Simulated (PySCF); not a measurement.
## C20H14BN: NMR shielding calculation

C20H14BN, computed with GIAO BLYP/pcSseg-1 NMR shielding, non-relativistic, gas phase (PySCF 2.14.0).

The geometry comes from this level: GFN2-xTB. Figures and captions count atoms from 1; the log counts them from 0 in places.

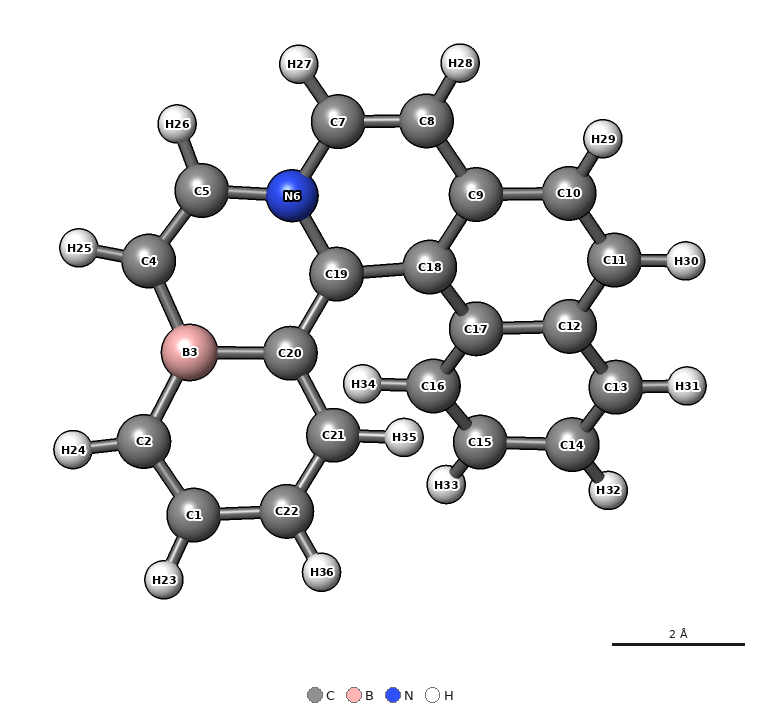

The input geometry (ball-and-stick view, seen at a tilt; atoms are numbered from 1 in the order of the input).

### Input
```
{"job": {"kind": "nmr", "basis": "pcSseg-1", "pop": false, "xc": "BLYP"}, "charge": 0, "multiplicity": 1}
C     -3.426155    -2.291499    -0.442818
C     -3.757359    -1.160230    -1.120932
B     -2.838951     0.049025    -1.019389
C     -3.034508     1.446646    -1.592286
C     -2.184003     2.423136    -1.212412
N     -1.059594     2.203153    -0.449985
C     -0.384816     3.293005     0.035772
C      0.697358     3.179686     0.830022
C      1.315068     1.904865     0.995927
C      2.530030     1.754671     1.702137
C      3.177499     0.559492     1.713955
C      2.724641    -0.508280     0.900266
C      3.503627    -1.669018     0.731592
C      3.142876    -2.631134    -0.171120
C      1.998065    -2.451996    -0.957472
C      1.195100    -1.358251    -0.778694
C      1.505017    -0.378822     0.186600
C      0.716223     0.802234     0.373837
C     -0.642414     0.925768    -0.106073
C     -1.561034    -0.125153    -0.190692
C     -1.371370    -1.354818     0.497891
C     -2.270553    -2.369363     0.377382
H     -4.056149    -3.173898    -0.480569
H     -4.683292    -1.165265    -1.684784
H     -3.859236     1.744739    -2.225231
H     -2.326930     3.464743    -1.476886
H     -0.806731     4.252955    -0.222626
H      1.153056     4.055321     1.262364
H      2.925525     2.608424     2.233154
H      4.085518     0.427485     2.284527
H      4.412393    -1.767540     1.308100
H      3.751993    -3.512615    -0.304713
H      1.751319    -3.181052    -1.714694
H      0.326969    -1.223104    -1.404222
H     -0.539677    -1.474152     1.181079
H     -2.115853    -3.277406     0.945670
```

The first line tells a small driver script what to run in PySCF; the rest is the geometry in Å.

Launched with:
```bash
OMP_NUM_THREADS=1 python <driver script> task.json out
```

### What the program printed
```
start: PBE on a coarse grid of 30582 points
cycle   1  E = -848.5144188810  dE =  3.882e+00  |g| = 1.021e+00  |ddm| = 6.815e+00
cycle   2  E = -845.3277630904  dE =  3.187e+00  |g| = 3.044e+00  |ddm| = 5.055e+00
cycle   3  E = -848.5031604427  dE = -3.175e+00  |g| = 9.347e-01  |ddm| = 4.789e+00
cycle   4  E = -848.8098391084  dE = -3.067e-01  |g| = 2.194e-01  |ddm| = 1.625e+00
cycle   5  E = -848.8016434257  dE =  8.196e-03  |g| = 2.790e-01  |ddm| = 5.394e-01
cycle   6  E = -848.8227168503  dE = -2.107e-02  |g| = 5.551e-02  |ddm| = 3.332e-01
cycle   7  E = -848.8234700883  dE = -7.532e-04  |g| = 2.539e-02  |ddm| = 8.699e-02
cycle   8  E = -848.8236418850  dE = -1.718e-04  |g| = 9.192e-03  |ddm| = 4.293e-02
final grid: 285308 points
cycle   9  E = -849.7303718820  dE = -6.556e-03  |g| = 5.600e-02  |ddm| = 4.435e-01
cycle  10  E = -849.7267825242  dE =  3.589e-03  |g| = 1.255e-01  |ddm| = 2.495e-01
cycle  11  E = -849.7308874101  dE = -4.105e-03  |g| = 3.141e-02  |ddm| = 1.791e-01
cycle  12  E = -849.7311212584  dE = -2.338e-04  |g| = 1.330e-02  |ddm| = 4.632e-02
cycle  13  E = -849.7311598412  dE = -3.858e-05  |g| = 5.245e-03  |ddm| = 1.891e-02
cycle  14  E = -849.7311687855  dE = -8.944e-06  |g| = 1.464e-03  |ddm| = 7.935e-03
cycle  15  E = -849.7311675805  dE =  1.205e-06  |g| = 4.386e-04  |ddm| = 2.175e-03
cycle  16  E = -849.7311686915  dE = -1.111e-06  |g| = 1.503e-04  |ddm| = 6.687e-04
cycle  17  E = -849.7311685339  dE =  1.575e-07  |g| = 4.914e-05  |ddm| = 2.315e-04
converged SCF energy = -849.7311685339

GIAO shielding tensors (ppm)
atom      isotropic    diamagn.    paramagn.     s11        s22        s33       span
  0 C       32.751     251.769    -219.018    -82.075     25.694    154.632    236.707
  1 C       37.833     259.875    -222.042    -84.181     25.971    171.708    255.889
  2 B       69.881     194.454    -124.573     29.103     38.048    142.492    113.389
  3 C       41.185     258.829    -217.643    -86.069     37.955    171.671    257.740
  4 C       43.095     245.579    -202.484    -50.850     66.041    114.092    164.942
  5 N       48.760     337.000    -288.240    -54.404    -15.108    215.792    270.196
  6 C       43.643     248.302    -204.658    -39.896     57.997    112.829    152.725
  7 C       59.787     254.025    -194.239    -30.825     65.621    144.564    175.389
  8 C       44.094     254.502    -210.408    -31.241    -11.203    174.727    205.968
  9 C       51.817     250.058    -198.241    -43.159     48.855    149.755    192.914
 10 C       42.385     250.046    -207.661    -55.427     35.641    146.943    202.371
 11 C       41.793     253.601    -211.808    -30.480    -24.209    180.067    210.547
 12 C       46.613     245.861    -199.248    -51.056     41.836    149.059    200.115
 13 C       46.613     254.134    -207.522    -58.883     33.091    165.630    224.513
 14 C       47.845     252.752    -204.907    -58.220     36.177    165.578    223.797
 15 C       44.802     254.629    -209.828    -54.291     19.488    169.207    223.498
 16 C       41.629     257.110    -215.480    -33.789    -16.675    175.353    209.142
 17 C       50.172     257.854    -207.682    -27.223     12.702    165.036    192.259
 18 C       31.000     260.306    -229.306    -54.284     19.519    127.766    182.050
 19 C       39.740     262.989    -223.249    -66.273     -5.273    190.764    257.037
 20 C       41.347     258.898    -217.551    -56.610     26.121    154.529    211.139
 21 C       47.227     255.220    -207.993    -56.275     44.152    153.803    210.078
 22 H       23.800      27.849      -4.049     20.157     24.121     27.124      6.967
 23 H       23.927      28.763      -4.835     21.287     22.583     27.912      6.625
 24 H       23.827      28.701      -4.874     21.105     22.533     27.843      6.738
 25 H       23.531      29.154      -5.622     16.584     25.254     28.755     12.171
 26 H       24.027      29.580      -5.552     17.741     25.707     28.634     10.893
 27 H       24.754      31.426      -6.671     20.048     25.886     28.329      8.281
 28 H       24.110      31.184      -7.074     19.070     25.078     28.182      9.112
 29 H       23.740      31.132      -7.393     19.012     24.345     27.862      8.850
 30 H       23.894      30.499      -6.605     19.278     24.385     28.018      8.740
 31 H       24.203      28.149      -3.946     20.278     25.384     26.946      6.668
 32 H       24.444      32.342      -7.898     19.976     24.351     29.004      9.027
 33 H       23.233      37.720     -14.487     15.494     22.354     31.850     16.356
 34 H       24.137      38.171     -14.034     18.045     22.332     32.032     13.987
 35 H       24.818      32.968      -8.149     20.768     24.022     29.666      8.898
```

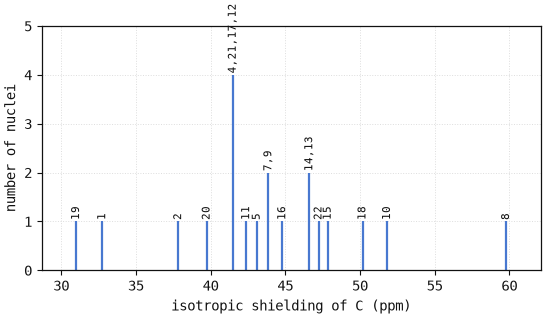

Isotropic shieldings of the carbon nuclei in this fixed geometry, labelled by atom number; shielding grows to the right, so chemical shift grows to the left. The least shielded is C19 (31.0 ppm), the most shielded C8 (59.8 ppm).

### Key numbers

| quantity | value |
| --- | --- |
| outcome | converged |
| total energy | −849.731169 hartree |
| HOMO | −4.73 eV |
| LUMO | −2.44 eV |
| dipole moment | 4.15 D |
| isotropic shielding, C | 31.0 to 59.8 ppm |
| isotropic shielding, B | 69.9 ppm |
| isotropic shielding, N | 48.8 ppm |
| isotropic shielding, H | 23.2 to 24.8 ppm |
| hardware | 1 CPU thread, shared host |
| wall time | 92 s |
| peak memory | 0.7 GiB |

Settings chosen away from the usual ones: BLYP/pcSseg-1.

Hardware used: one thread of Intel Xeon Platinum 8488C. The machine was shared with other jobs.
